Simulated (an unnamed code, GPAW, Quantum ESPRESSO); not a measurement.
## Photoemission of the MXene Zr3C2 with O ends

Wanted: the XPS lines and the band structure of the MXene Zr3C2 with O ends.

Program: unnamed code, Quantum ESPRESSO 7.5 and GPAW 26.7.0. Level of theory: DFT, LDA, plane-wave PAW, default files, scalar-relativistic, in the first sound run; inputs show where later runs differ. Results are calculated unless marked as measured.

## Step 1: The starting structure

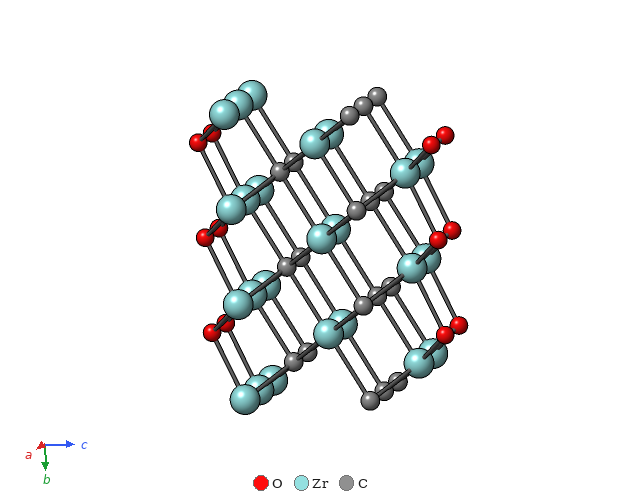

Start, viewed from the side, with the c axis across the page; oxygen red, zirconium light teal, carbon grey. 2×3×1 cells are drawn. Some periodic images of atoms are drawn too.

The cell holds 7 atoms: 2 O, 3 Zr and 2 C. Its edges and angles: a = 3.300 Å, b = 3.300 Å, c = 21.700 Å, α = 90.0°, β = 90.0°, γ = 120.0°. It derives from Zr3C2. How the cell was made: MXene sheet; termination: O; lattice typed at the start. Regions: L1, 1 atom (1 O); L2, 1 atom (1 Zr); L3, 1 atom (1 C); in, 2 atoms (1 Zr and 1 C); rest, 2 atoms (1 Zr and 1 O). Vacuum lies along c.

## Step 2: Relaxation

Levels and vacuum steps follow bond lengths, so the atoms are relaxed first.

input.yaml reads:

```yaml
crystal:
  lattice:
    - [3.3, 0.0, 0.0]
    - [-1.65, 2.8578838325, 0.0]
    - [0.0, 0.0, 21.7]
  atoms:
    - { symbol: O, position: [0.666666667, 0.333333333, 0.65437788] }
    - { symbol: Zr, position: [0.333333333, 0.666666667, 0.610599078] }
    - { symbol: C, position: [0.0, 0.0, 0.555299539] }
    - { symbol: Zr, position: [0.666666667, 0.333333333, 0.5] }
    - { symbol: C, position: [0.333333333, 0.666666667, 0.444700461] }
    - { symbol: Zr, position: [0.0, 0.0, 0.389400922] }
    - { symbol: O, position: [0.666666667, 0.333333333, 0.34562212] }
kpoints:
  mp_grid: { grid: [12, 12, 1] }
scf:
  occupations: { method: fermi_dirac, width: 0.05 }
  n_extra_bands: 8
hamiltonian:
  xc: lda
  pseudopotentials: { kind: paw }
output:
  forces: true
  write_potential: true
  volumetric_format: []
relax:
  f_tol: 0.03
  max_steps: 45
  cell: { fix: [c, alpha, beta] }
```

Run with:

```
$ dft run input.yaml --threads 8 --pin off --max-ram 22528MiB --backend cpu --events-out ev --progress --plain --runs-dir out
```

Numbers of over 12 decimals in the logs are rounded to 6 here.

The log of the run:

```text
scf.n_extra_bands = 8 over 28 filled bands (N_el = 56.0): the run solves 36 bands
Engine: dft, aarch64-unknown-linux-gnu
Pseudopotentials: kind: paw
Pseudopotential: O, paw, valence charge 6, recommended cutoff 420 eV (normal), O.paw
Pseudopotential: Zr, paw, valence charge 12, recommended cutoff 420 eV (normal), Zr.paw
Pseudopotential: C, paw, valence charge 4, recommended cutoff 420 eV (normal), C.paw
Functional definition: SPW92
  exchange = slater_x
  correlation = pw_c
Crystal: 7 atoms, lattice volume = 204.653 Å³
Basis set: ecut = 420 eV, 4057 PW (Γ)
Bands: 36, of which v1, the nominal top of the filled ones, is band 28 counted from 1 (27 counted from 0)
Symmetry: 12 space group operations
Space group: P-3m1 (ITA 164), of the structure as read, at distance tolerance 5.9e-5 Å
k-points: 19 of 144
Non-local potential: O, projectors of the file, l = 0: 2, l = 1: 2, l = 2: 1
Non-local potential: Zr, projectors of the file, l = 0: 3, l = 1: 2, l = 2: 2, l = 3: 2
Non-local potential: C, projectors of the file, l = 0: 2, l = 1: 2, l = 2: 1
PAW form: soft (Blöchl's): semilocal exchange-correlation on the pseudo side does not see the compensation charge
PAW frozen core: O, regenerated for the run's functional, and the local potential with it (the file was generated under x = pbe(κ = 0.804, μ = 0.219515), c = pbe(β = 0.066725))
PAW frozen core: Zr, regenerated for the run's functional, and the local potential with it (the file was generated under x = pbe(κ = 0.804, μ = 0.219515), c = pbe(β = 0.066725))
PAW frozen core: C, regenerated for the run's functional, and the local potential with it (the file was generated under x = pbe(κ = 0.804, μ = 0.219515), c = pbe(β = 0.066725))
PAW one-centre angular grid: O, 110 points (default); XC on 64 Gauss nodes
PAW one-centre angular grid: Zr, 590 points (default); XC on 64 Gauss nodes
PAW one-centre angular grid: C, 110 points (default); XC on 64 Gauss nodes
Initial density: superposition of atomic densities (neutral atoms: chi_scale 0, normalization atom), corrected by the library's trained network
Initial wavefunctions: pseudopotential atomic-orbital guess
Functional: x = slater, c = lda
SCF iter   1: F=—  HF=-13835.674587 eV  |F-HF|=—  |Δ(HF+E_count)|=         —  Δρ=9.22e-3  dr2=1.79e-1  ethr=1.77e-3  ⟨swp⟩=6.7  Hψ=3232  notcnv=0  defer=18
preconditioner: auto → LDOS  [metal: Δε(μ)=0.051 eV  Ē_g=16.566 eV  σ=0.050 eV  W_gap=0.25  n_scr=14 (ndim 8)  ℏωp=18.4 eV  f_vac=0.576  D(μ)=1.16/eV (n_scr^D=6)  β→1.0]
SCF iter   2: F=—  HF=-13835.696087 eV  |F-HF|=—  |Δ(HF+E_count)|=   2.15e-2  Δρ=1.04e-2  dr2=2.59e-1  ethr=3.20e-4  ⟨swp⟩=4.0  Hψ=1852  notcnv=0  defer=42
SCF iter   3: F=—  HF=-13835.637621 eV  |F-HF|=—  |Δ(HF+E_count)|=   5.85e-2  Δρ=1.31e-3  dr2=2.59e-3  ethr=3.20e-4  ⟨swp⟩=2.2  Hψ=1059  notcnv=0  defer=42
SCF iter   4: F=—  HF=-13835.637476 eV  |F-HF|=—  |Δ(HF+E_count)|=   1.45e-4  Δρ=1.89e-4  dr2=1.27e-4  ethr=4.62e-6  ⟨swp⟩=3.3  Hψ=1459  notcnv=0  defer=42
SCF iter   5: F=—  HF=-13835.637495 eV  |F-HF|=—  |Δ(HF+E_count)|=   1.87e-5  Δρ=2.95e-5  dr2=1.35e-6  ethr=2.27e-7  ⟨swp⟩=2.1  Hψ=894  notcnv=0  defer=42
SCF iter   6: F=—  HF=-13835.637369 eV  |F-HF|=—  |Δ(HF+E_count)|=   1.26e-4  Δρ=8.88e-6  dr2=1.69e-7  ethr=1.79e-10  ⟨swp⟩=13.0  Hψ=6325  notcnv=0
SCF iter   7: F=-13835.637369 eV  HF=-13835.637369 eV  |F-HF|=1.63e-8  |Δ(HF+E_count)|=   4.56e-7  Δρ=3.12e-6  dr2=2.89e-8  ethr=1.79e-10  ⟨swp⟩=11.4  Hψ=5501  notcnv=0
SCF 1 converged in 7 iterations: F = -13835.637369 eV  dr2 = 2.89e-8
  greatest PAW one-centre occupation: 0.997 electrons in one spin orbital (limit 2), on the Zr atom at site 3 (counted from 0), in its partial waves of l = 0
relax step   1: F+E_penalty+E_count = -13835.63736944 eV  Δ(F+E_penalty+E_count) = +0.000e0 eV  max|allowed force component| = 4.611e0 eV/Å  Δτ_max = 0.0000 Å  P = +5.690 GPa  Ω = 204.653 Å³  fix = [c, alpha, beta]  reactions: c +13.605 GPa  (7 SCF iters, dr2 threshold 1.00e-7 eV, accepted)
Crystal: 7 atoms, lattice volume = 206.132 Å³
Basis set: ecut = 420 eV, 4093 PW (Γ)
Initial density: handed on by an earlier stage of this run
Initial wavefunctions: those handed on with the density
iter 1 solved again at ethr=4.74e-4 eV; its pass at ethr=3.10e-3 eV (dr2=2.65e-1 eV) is discarded
SCF iter   1: F=—  HF=-13836.681255 eV  |F-HF|=—  |Δ(HF+E_count)|=         —  Δρ=1.34e-2  dr2=2.72e-1  ethr=4.74e-4  ⟨swp⟩=2.1  Hψ=4277  notcnv=0
preconditioner: auto → LDOS  [insulator: Δε(μ)=0.344 eV  Ē_g=16.685 eV  σ=0.050 eV  W_gap=0.69  n_scr=20 (ndim 8)  ℏωp=18.3 eV  f_vac=0.558  D(μ)=0.46/eV (n_scr^D=4)  ε∞_Penn≈2.2  β→1.0]
SCF iter   2: F=—  HF=-13836.699532 eV  |F-HF|=—  |Δ(HF+E_count)|=   1.83e-2  Δρ=1.44e-2  dr2=4.19e-1  ethr=4.74e-4  ⟨swp⟩=4.3  Hψ=1733  notcnv=0  defer=2
SCF iter   3: F=—  HF=-13836.618223 eV  |F-HF|=—  |Δ(HF+E_count)|=   8.13e-2  Δρ=4.28e-3  dr2=5.76e-2  ethr=4.74e-4  ⟨swp⟩=2.3  Hψ=1251  notcnv=0  defer=38
SCF iter   4: F=—  HF=-13836.609488 eV  |F-HF|=—  |Δ(HF+E_count)|=   8.74e-3  Δρ=9.84e-4  dr2=2.26e-3  ethr=1.03e-4  ⟨swp⟩=2.0  Hψ=1022  notcnv=0  defer=38
SCF iter   5: F=—  HF=-13836.608834 eV  |F-HF|=—  |Δ(HF+E_count)|=   6.54e-4  Δρ=2.70e-4  dr2=3.09e-4  ethr=4.03e-6  ⟨swp⟩=2.8  Hψ=1200  notcnv=0  defer=38
SCF iter   6: F=—  HF=-13836.608666 eV  |F-HF|=—  |Δ(HF+E_count)|=   1.68e-4  Δρ=8.66e-5  dr2=1.20e-5  ethr=5.52e-7  ⟨swp⟩=2.1  Hψ=892  notcnv=0  defer=38
SCF iter   7: F=-13836.608670 eV  HF=-13836.608669 eV  |F-HF|=7.54e-7  |Δ(HF+E_count)|=   2.72e-6  Δρ=1.98e-5  dr2=4.50e-7  ethr=1.25e-9  ⟨swp⟩=11.0  Hψ=6272  notcnv=0
SCF 2 converged in 7 iterations: F = -13836.608670 eV  dr2 = 4.50e-7
relax step   2: F+E_penalty+E_count = -13836.60866970 eV  Δ(F+E_penalty+E_count) = -9.713e-1 eV  max|allowed force component| = 8.067e-1 eV/Å  Δτ_max = 0.1944 Å  P = +1.861 GPa  Ω = 206.132 Å³  energy of the carried Pulay correction = -2.030e-3 eV  fix = [c, alpha, beta]  reactions: c +6.641 GPa  (7 SCF iters, dr2 threshold 7.00e-7 eV, accepted)
Crystal: 7 atoms, lattice volume = 199.224 Å³
Basis set: ecut = 420 eV, 3973 PW (Γ)
iter 1 solved again at ethr=1.43e-3 eV; its pass at ethr=3.10e-3 eV (dr2=7.99e-1 eV) is discarded
SCF iter   1: F=—  HF=-13837.047413 eV  |F-HF|=—  |Δ(HF+E_count)|=         —  Δρ=1.36e-2  dr2=8.11e-1  ethr=1.43e-3  ⟨swp⟩=1.6  Hψ=4081  notcnv=0
preconditioner: auto → LDOS  [metal: Δε(μ)=0.067 eV  Ē_g=16.706 eV  σ=0.050 eV  W_gap=0.32  n_scr=14 (ndim 8)  ℏωp=18.6 eV  f_vac=0.546  D(μ)=0.87/eV (n_scr^D=6)  β→1.0]
SCF iter   2: F=—  HF=-13837.000921 eV  |F-HF|=—  |Δ(HF+E_count)|=   4.65e-2  Δρ=1.14e-2  dr2=6.92e-1  ethr=1.43e-3  ⟨swp⟩=4.0  Hψ=1651  notcnv=0  defer=15
SCF iter   3: F=—  HF=-13836.883232 eV  |F-HF|=—  |Δ(HF+E_count)|=   1.18e-1  Δρ=1.83e-3  dr2=1.36e-2  ethr=1.24e-3  ⟨swp⟩=2.5  Hψ=1108  notcnv=0  defer=39
SCF iter   4: F=—  HF=-13836.880516 eV  |F-HF|=—  |Δ(HF+E_count)|=   2.72e-3  Δρ=4.35e-4  dr2=2.55e-4  ethr=2.43e-5  ⟨swp⟩=2.3  Hψ=1158  notcnv=0  defer=37
SCF iter   5: F=—  HF=-13836.880435 eV  |F-HF|=—  |Δ(HF+E_count)|=   8.14e-5  Δρ=1.24e-4  dr2=4.02e-5  ethr=4.55e-7  ⟨swp⟩=2.4  Hψ=1172  notcnv=0  defer=37
SCF iter   6: F=—  HF=-13836.880431 eV  |F-HF|=—  |Δ(HF+E_count)|=   4.09e-6  Δρ=3.19e-5  dr2=1.84e-6  ethr=7.17e-8  ⟨swp⟩=2.5  Hψ=1172  notcnv=0  defer=37
SCF iter   7: F=-13836.880432 eV  HF=-13836.880432 eV  |F-HF|=2.21e-7  |Δ(HF+E_count)|=   9.29e-7  Δρ=9.85e-6  dr2=3.04e-7  ethr=1.25e-9  ⟨swp⟩=12.0  Hψ=5869  notcnv=0
SCF 3 converged in 7 iterations: F = -13836.880432 eV  dr2 = 3.04e-7
relax step   3: F+E_penalty+E_count = -13836.88043154 eV  Δ(F+E_penalty+E_count) = -2.718e-1 eV  max|allowed force component| = 4.708e-1 eV/Å  Δτ_max = 0.1960 Å  P = +1.301 GPa  Ω = 199.224 Å³  energy of the carried Pulay correction = +7.576e-3 eV  fix = [c, alpha, beta]  reactions: c +1.827 GPa  (7 SCF iters, dr2 threshold 7.00e-7 eV, accepted)
[...]
relax step   4: F+E_penalty+E_count = -13836.90867532 eV  Δ(F+E_penalty+E_count) = -2.824e-2 eV  max|allowed force component| = 9.690e-2 eV/Å  Δτ_max = 0.0410 Å  P = -0.124 GPa  Ω = 200.465 Å³  energy of the carried Pulay correction = +5.826e-3 eV  fix = [c, alpha, beta]  reactions: c -0.128 GPa  (6 SCF iters, dr2 threshold 7.00e-7 eV, accepted)
[...]
relax step   5: F+E_penalty+E_count = -13836.90937654 eV  Δ(F+E_penalty+E_count) = -7.012e-4 eV  max|allowed force component| = 3.120e-2 eV/Å  Δτ_max = 0.0044 Å  P = -0.004 GPa  Ω = 200.275 Å³  energy of the carried Pulay correction = +6.094e-3 eV  fix = [c, alpha, beta]  reactions: c +0.040 GPa  (5 SCF iters, dr2 threshold 5.87e-7 eV, accepted)
[...]
relax step   6: F+E_penalty+E_count = -13836.90947352 eV  Δ(F+E_penalty+E_count) = -9.698e-5 eV  max|allowed force component| = 8.116e-4 eV/Å  Δτ_max = 0.0011 Å  P = +0.005 GPa  Ω = 200.240 Å³  energy of the carried Pulay correction = +6.143e-3 eV  fix = [c, alpha, beta]  reactions: c +0.010 GPa  (5 SCF iters, dr2 threshold 6.08e-8 eV, accepted)
Initial wavefunctions: pseudopotential atomic-orbital guess (no wavefunctions were taken with the density)
iter 1 solved again at ethr=9.05e-8 eV; its pass at ethr=3.10e-3 eV (dr2=5.07e-5 eV) is discarded
SCF iter   1: F=—  HF=-13836.903937 eV  |F-HF|=—  |Δ(HF+E_count)|=         —  Δρ=1.05e-4  dr2=3.50e-6  ethr=9.05e-8  ⟨swp⟩=4.5  Hψ=5592  notcnv=0
preconditioner: auto → LDOS  [metal: Δε(μ)=0.062 eV  Ē_g=16.642 eV  σ=0.050 eV  W_gap=0.29  n_scr=14 (ndim 8)  ℏωp=18.6 eV  f_vac=0.548  D(μ)=0.79/eV (n_scr^D=4)  β→1.0]
SCF iter   2: F=—  HF=-13836.903804 eV  |F-HF|=—  |Δ(HF+E_count)|=   1.33e-4  Δρ=6.06e-5  dr2=5.78e-6  ethr=6.25e-9  ⟨swp⟩=3.0  Hψ=1261  notcnv=0
SCF iter   3: F=—  HF=-13836.903803 eV  |F-HF|=—  |Δ(HF+E_count)|=   1.00e-6  Δρ=2.63e-5  dr2=1.83e-6  ethr=6.25e-9  ⟨swp⟩=2.0  Hψ=988  notcnv=0
SCF iter   4: F=—  HF=-13836.903802 eV  |F-HF|=—  |Δ(HF+E_count)|=   2.69e-7  Δρ=7.92e-6  dr2=1.28e-7  ethr=3.27e-9  ⟨swp⟩=2.0  Hψ=918  notcnv=0
SCF iter   5: F=—  HF=-13836.903802 eV  |F-HF|=—  |Δ(HF+E_count)|=   7.68e-9  Δρ=1.28e-6  dr2=2.95e-9  ethr=2.29e-10  ⟨swp⟩=2.0  Hψ=984  notcnv=0
SCF iter   6: F=—  HF=-13836.903802 eV  |F-HF|=—  |Δ(HF+E_count)|=   1.53e-9  Δρ=2.52e-7  dr2=1.20e-10  ethr=5.27e-12  ⟨swp⟩=2.3  Hψ=1069  notcnv=0
SCF iter   7: F=-13836.903802 eV  HF=-13836.903802 eV  |F-HF|=4.73e-11  |Δ(HF+E_count)|=  1.53e-10  Δρ=6.49e-8  dr2=1.07e-11  ethr=1.00e-12  ⟨swp⟩=9.6  Hψ=4147  notcnv=0
SCF 7 converged in 7 iterations: F = -13836.903802 eV  dr2 = 1.07e-11
relax step   7: F+E_penalty+E_count = -13836.90380245 eV  Δ(F+E_penalty+E_count) = +5.671e-3 eV  max|allowed force component| = 1.529e-3 eV/Å  Δτ_max = 0.0000 Å  P = -0.031 GPa  Ω = 200.240 Å³  fix = [c, alpha, beta]  reactions: c -0.004 GPa  stress off target by 4.44e-2 GPa on what of the cell is left free  SCF on the basis re-selected at this cell (its energy is not comparable with the rows above)  (7 SCF iters)
basis re-selected at this cell: Δ(F+E_penalty+E_count) = +5.671e-3 eV, ΔP = -0.036 GPa vs the last step (what re-selecting the basis moved, of the pressure what is left beyond the Pulay correction that the steps carried, after the strain that the cell walked since its last selection, with what the two solves' SCF thresholds leave and, on support functions, any second-order correction that the steps lacked; it is no m [...]
WARN: The output density's exchange-correlation potential varies sharply where the density is thin. Do not read a vacuum level from v_tot or v_xc, or from such a field of the output density. On a cell that repeats whose density bears no net charge and no dipole along the vacuum's axis use v_es (v_loc + v_h of the components); under efield.dipole_correction with no amplitude use v_es + v_field, which holds any externa [...]
SCF converged after 7 iterations
Free energy (F): -13836.903802 eV
Harris-Foulkes:  -13836.903802 eV  (|F-HF|=4.73e-11)
Internal energy: -13836.897721 eV  (E = F + TS)
E sigma→0 (E₀):  -13836.900762 eV
Entropy (-TS):   -0.006081 eV (-0.869 meV/atom)
Fermi energy:    2.839604 eV
--- Per-component energies (eV) ---
  E_band       = -798.896856
  E_kinetic    = 1536.628218
  E_local      = -41629.035886  (includes V_loc(G=0)·N_el)
  E_nonlocal   = 398.939345
  E_hartree    = 20057.106682
  E_xc         = -728.132045
  E_vxc        = -885.065006  (∫ρ·V_xc dr)
  E_paw        = -9021.752718  (= ΣΔE_a)
  E_vpaw       = -334.581930  (= ΣTr[D̂ρ^β])
  E_aug_tail   = 0.005099  (compensation charges beyond the density's cutoff)
  E_ewald      = 15547.912873
  E_core_change = 1.430711  (= ΣΔE_core)
  E_smearing   = -0.006081  (= −TS)
  E_closure    = -0.000000  (closes the sum)
  Σ components = -13836.903802   (vs F -13836.903802, Δ=0.00e0)
--- Forces (eV/Å), atoms counted from 1 ---
  atom   1  O      0.00000000    -0.00000000     0.00129720
  atom   2  Zr     0.00000000    -0.00000000    -0.00152924
  atom   3  C     -0.00000000     0.00000000    -0.00032403
  atom   4  Zr    -0.00000000    -0.00000000     0.00000000
  atom   5  C      0.00000000    -0.00000000     0.00032403
  atom   6  Zr     0.00000000     0.00000000     0.00152924
  atom   7  O     -0.00000000     0.00000000    -0.00129720
  max |Σ_I F_I| component: 5.78e-18 eV/Å
--- Stress (GPa, compression-positive) ---
       -0.044382       0.000000      -0.000000
        0.000000      -0.044382       0.000000
       -0.000000       0.000000      -0.003564
  P = ⅓ Tr σ = -0.0308 GPa (-0.308 kbar)
--- Band table (eV; the first three rows and the last of 19) ---
  k-point 0: bands = [... 24 lower, 0.9910, 2.3279, 3.1511, 3.1511, 4.3801, 4.3801, 4.5070, 5.1906, ... 4 higher]
  k-point 1: bands = [... 24 lower, 1.0005, 2.4042, 2.4389, 2.7660, 4.1736, 4.7442, 4.8917, 5.3381, ... 4 higher]
  k-point 2: bands = [... 24 lower, 0.9916, 1.3402, 2.1998, 2.2619, 3.7260, 5.0871, 5.1363, 5.6685, ... 4 higher]
  k-point 18: bands = [... 24 lower, 0.0102, 0.4960, 0.4960, 0.8172, 5.2411, 5.2411, 5.8429, 5.8429, ... 4 higher]
--- Relaxed structure (6 steps of the walk, 6 accepted, 1 SCFs on fresh bases) ---
  F+E_penalty+E_count = -13836.90380245 eV   max|allowed force component| = 1.529e-3 eV/Å   (the final SCF, on the basis selected at the relaxed cell)
  cell:  # Å, volume = 200.2400 Å³
    - [3.264226, 0.0, 0]
    - [-1.632113, 2.826902, 0]
    - [0, 0, 21.7]
  atoms:
    - { symbol: O, position: [0.666667, 0.333333, 0.667496] }
    - { symbol: Zr, position: [0.333333, 0.666667, 0.625991] }
    - { symbol: C, position: [1.5355452293473402e-17, -2.907726968487035e-17, 0.562021] }
    - { symbol: Zr, position: [0.666667, 0.333333, 0.5] }
    - { symbol: C, position: [0.333333, 0.666667, 0.437979] }
    - { symbol: Zr, position: [4.5925130768115426e-18, -2.907726968487035e-17, 0.374009] }
    - { symbol: O, position: [0.666667, 0.333333, 0.332504] }
```

Elapsed: 7.8 s, on 8 threads of Arm Neoverse V2, shared host; peak memory 0.79 GiB; 55 s of CPU time.

Relaxation path:

```csv
step,energy less that of the first step (eV),largest force component (eV/Å),pressure (GPa),volume (Å³)
1,0.0000,4.6105,5.69,204.65
2,-0.9713,0.8067,1.86,206.13
3,-1.2431,0.4708,1.30,199.22
4,-1.2713,0.0969,-0.12,200.47
5,-1.2720,0.0312,0.00,200.27
6,-1.2721,0.0008,0.00,200.24
7*,-1.2664,0.0015,-0.03,200.24
```

Relaxation steps marked * repeat the geometry before them on a plane-wave basis chosen anew for their cell, so energy and pressure can jump there.

Forces are held to the 12 operations that the run works with; a distortion that breaks them can't arise in this run.

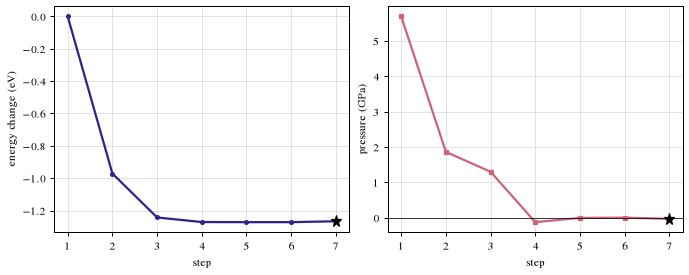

Energy and pressure along the relaxation. Stars mark steps on a basis chosen anew.

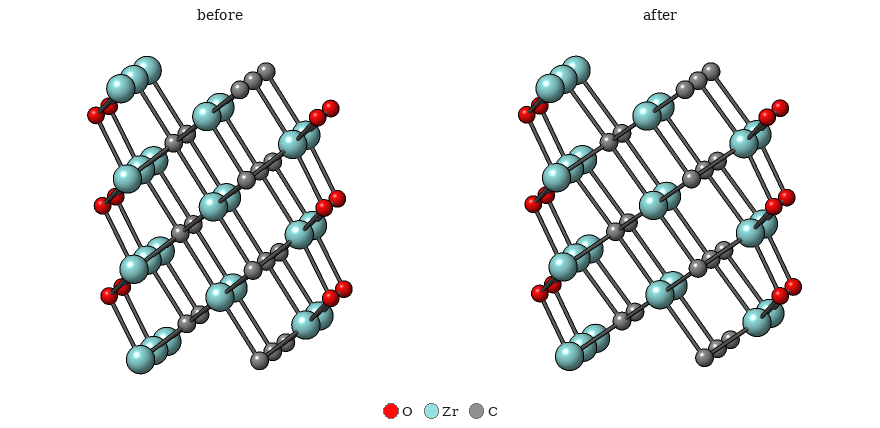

Before and after, at one scale.

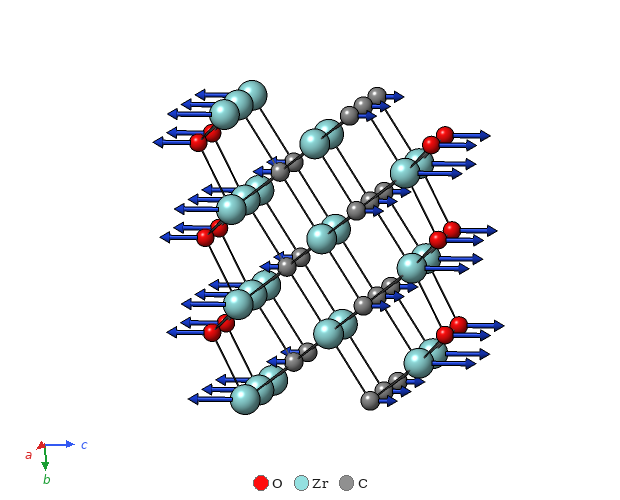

Displacements in the relaxation, exaggerated, measured against the changing cell; the longest in the cell stands for 0.33 Å. 2×3×1 cells are drawn. Some periodic images of atoms are drawn too.

```csv
cell as run,before,after,change
a (Å),3.300,3.264,-1.1 %
b (Å),3.300,3.264,-1.1 %
```

The atoms that moved most (Å, along periodic axes as changes of fractional coordinates times the final cell, across vacuum about the mean position):

```csv
atom,dx,dy,dz,length
Zr6,0.000,0.000,-0.334,0.334
Zr2,0.000,0.000,0.334,0.334
O1,0.000,0.000,0.285,0.285
O7,0.000,0.000,-0.285,0.285
C5,0.000,0.000,-0.146,0.146
C3,0.000,0.000,0.146,0.146
```

Numbers from this step:

```
free energy               : -13836.9038 eV
energy at zero smearing   : -13836.9008 eV
smearing term TS          : 0.006081 eV
Fermi energy              : 2.840 eV
symmetry operations       : 12
pressure                  : -0.03078 GPa
work function, upper face : 5.420 eV
work function, lower face : 5.420 eV
```

The relaxation ends with a largest force component of 0.0015 eV/Å.

(Part 1 of 8 ends here.)

[Logs are printed without paths, hosts, clocks, repeated set-up lines and the standing remarks that a program may print on its own settings, such as how far it seeks lower states.]

[Hosts, paths, dates, database ids (printed as entryN), source tags and the programs' standing remarks are cut or masked in the printed files.]

[Maps of the electrostatic potential energy from the unnamed code leave out the sawtooth potential of an applied field or a dipole correction, so their vacuum need not be flat; work functions include it.]
